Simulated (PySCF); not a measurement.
**C₂H₆Si₂: NMR shielding calculation**

The run: NMR shielding calculation of C₂H₆Si₂, SMILES [SiH3]C#C[SiH3]. Method and program: GIAO PBE0/pcSseg-1 NMR shielding, non-relativistic, gas phase (PySCF 2.14.0).

The geometry comes from this level: GFN2-xTB, MD frame at 800 fs, 200 K. It belongs to a series of runs on one base structure; here: MD frame at 800 fs, 200 K. Figures and captions count atoms from 1; the log counts them from 0 in places.

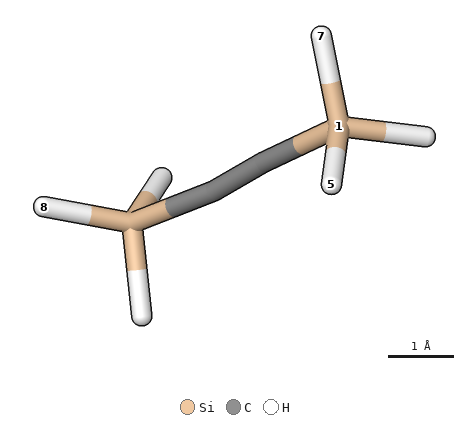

Figure 1. The structure (stick view, seen at a tilt; atoms are numbered from 1 in the order of the input). Bond lengths as drawn: C–C 1.19 Å, C–Si 1.83 to 1.86 Å and H–Si 1.42 to 1.48 Å.

**Input**
```
{"job": {"kind": "nmr", "xc": "PBE0", "basis": "pcSseg-1", "pop": false}, "charge": 0, "multiplicity": 1}
Si     2.318900    -0.309300     0.242300
C      0.482500    -0.189700     0.500600
C     -0.700300    -0.089100     0.571500
Si    -2.517000    -0.115600     0.783700
H      2.542200    -0.344300    -1.163800
H      2.927700     0.909300     0.709700
H      2.798900    -1.455100     1.016300
H     -3.135000    -1.400800     0.397000
H     -3.005600     0.893900    -0.153900
H     -2.602800     0.292800     2.148400
```

The first line tells a small driver script what to run in PySCF; the rest is the geometry in Å.

Machine: 1 CPU thread, shared host.

Command:
```bash
OMP_NUM_THREADS=1 python <driver script> task.json out
```

**The program's output**
```
coarse grid: 9144 points
cycle   1  E = -658.2911559524  dE =  1.552e-01  |g| = 3.713e-01  |ddm| = 2.909e+00
cycle   2  E = -658.2826528970  dE =  8.503e-03  |g| = 3.956e-01  |ddm| = 9.561e-01
cycle   3  E = -658.3276564063  dE = -4.500e-02  |g| = 3.436e-02  |ddm| = 5.282e-01
cycle   4  E = -658.3277059709  dE = -4.956e-05  |g| = 3.466e-02  |ddm| = 6.188e-02
cycle   5  E = -658.3280022354  dE = -2.963e-04  |g| = 6.140e-03  |ddm| = 2.676e-02
cycle   6  E = -658.3280120346  dE = -9.799e-06  |g| = 5.445e-04  |ddm| = 6.406e-03
final grid: 78504 points
cycle   7  E = -658.3515245311  dE = -9.532e-06  |g| = 2.704e-03  |ddm| = 2.444e-02
cycle   8  E = -658.3515242044  dE =  3.267e-07  |g| = 2.801e-03  |ddm| = 7.765e-03
cycle   9  E = -658.3515265420  dE = -2.338e-06  |g| = 4.628e-04  |ddm| = 3.806e-03
cycle  10  E = -658.3515265678  dE = -2.576e-08  |g| = 3.070e-04  |ddm| = 5.050e-04
cycle  11  E = -658.3515265919  dE = -2.412e-08  |g| = 2.711e-05  |ddm| = 2.292e-04
cycle  12  E = -658.3515265920  dE = -1.578e-10  |g| = 2.695e-06  |ddm| = 4.241e-05
```

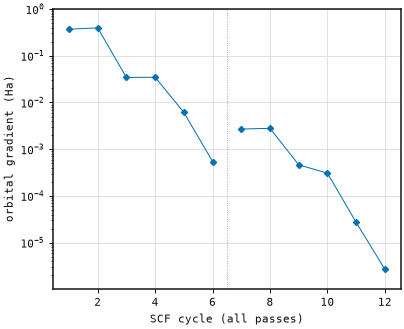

Figure 2. Convergence of the self-consistent field: orbital gradient against the SCF cycle. The dotted line marks the change from a coarse to the final integration grid. The first 6 cycles use a coarse grid, the final grid takes over at cycle 7, and the field converges after 12 cycles in all.

```
converged SCF energy = -658.3515265920

GIAO shielding tensors (ppm)
atom      isotropic    diamagn.    paramagn.     s11        s22        s33       span
  0 Si     450.090     881.901    -431.811    435.150    444.061    471.057     35.907
  1 C       74.601     265.508    -190.907    -22.076    -14.829    260.707    282.783
  2 C       75.226     262.413    -187.186    -22.566    -18.556    266.801    289.366
  3 Si     452.677     881.970    -429.294    423.472    457.636    476.923     53.450
  4 H       28.021      30.213      -2.192     24.443     26.516     33.104      8.661
  5 H       27.928      29.578      -1.650     24.547     26.330     32.906      8.359
  6 H       27.561      28.630      -1.070     24.092     25.994     32.596      8.504
  7 H       27.299      28.753      -1.453     24.039     25.689     32.170      8.131
  8 H       27.619      29.337      -1.718     24.118     26.200     32.538      8.420
  9 H       27.787      29.194      -1.407     23.910     26.492     32.959      9.049
```

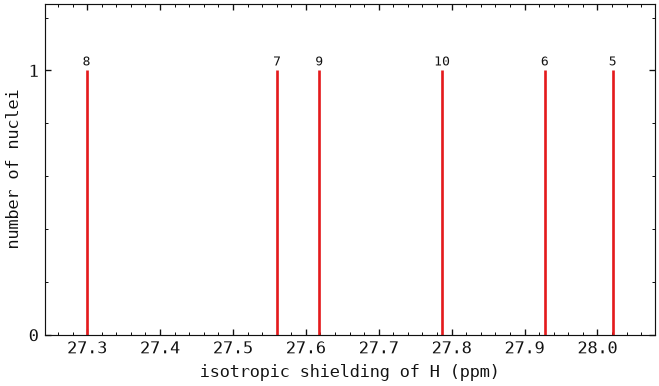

Figure 3. Isotropic shieldings of the hydrogen nuclei in this fixed geometry, labelled by atom number; shielding grows to the right, so chemical shift grows to the left. The least shielded is H8 (27.3 ppm), the most shielded H5 (28.0 ppm).

**Key numbers**

```json
{"quantity": "outcome", "value": "converged"}
{"quantity": "total energy", "value": "−658.351527 hartree"}
{"quantity": "HOMO", "value": "−8.06 eV"}
{"quantity": "LUMO", "value": "−0.37 eV"}
{"quantity": "dipole moment", "value": "0.43 D"}
{"quantity": "isotropic shielding, Si", "value": "450.1 to 452.7 ppm"}
{"quantity": "isotropic shielding, C", "value": "74.6 to 75.2 ppm"}
{"quantity": "isotropic shielding, H", "value": "27.3 to 28.0 ppm"}
{"quantity": "wall time", "value": "5.8 s"}
{"quantity": "peak memory", "value": "0.5 GiB"}
```

Hardware: one thread of Intel Xeon Platinum 8488C. The machine was shared with other jobs.
